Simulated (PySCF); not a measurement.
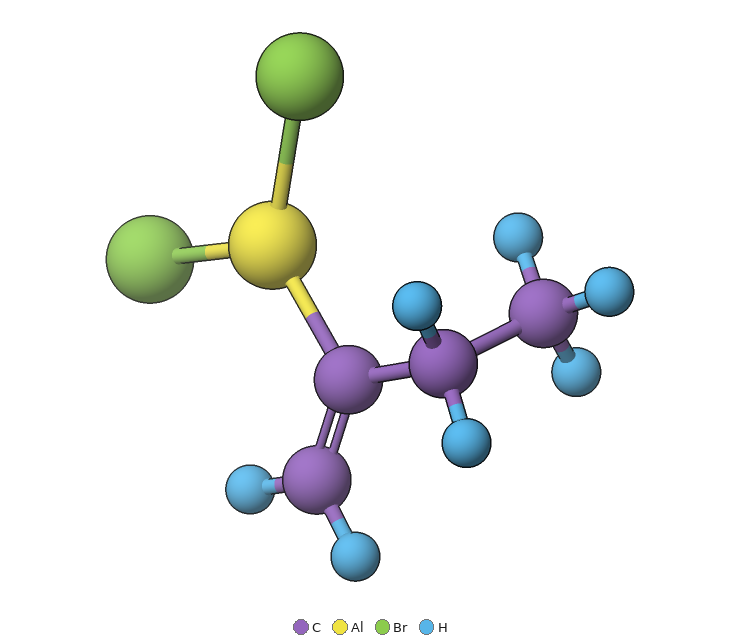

The geometry was computed by an optimisation with GFN2-xTB. No frequency run is at hand to confirm it as a minimum. Method: PBE0/def2-SVPD, gas phase (PySCF 2.14.0). Excitations: vertical, linear response.

Computed properties:

The species is C4H7AlBr2 (`C=[C](CC)[Al]([Br])[Br]`).
- dipole moment: 2.21 D
- HOMO energy (Kohn–Sham orbital): −7.97 eV
- LUMO energy (Kohn–Sham orbital): −1.65 eV
- HOMO–LUMO gap: 6.31 eV
- mean static polarisability: 117.0 bohr³
- lowest vertical singlet excitation: 5.29 eV
- its oscillator strength: 0.001
- brightest of the 8 lowest singlets: 6.38 eV
- its oscillator strength: 0.15

The geometry is semi-empirical. Around Al, Br such bond lengths and angles can be off by a tenth of an ångström or more and by several degrees, and values that hang on the shape move with them.

Timing: the TDDFT PBE0/def2-SVPD run behind this (14 atoms in its input) took 1.8 min of wall time on one thread of Intel Xeon at 2.7 GHz, with a peak memory of 0.94 GiB. The host was shared with other jobs, which can slow a run.
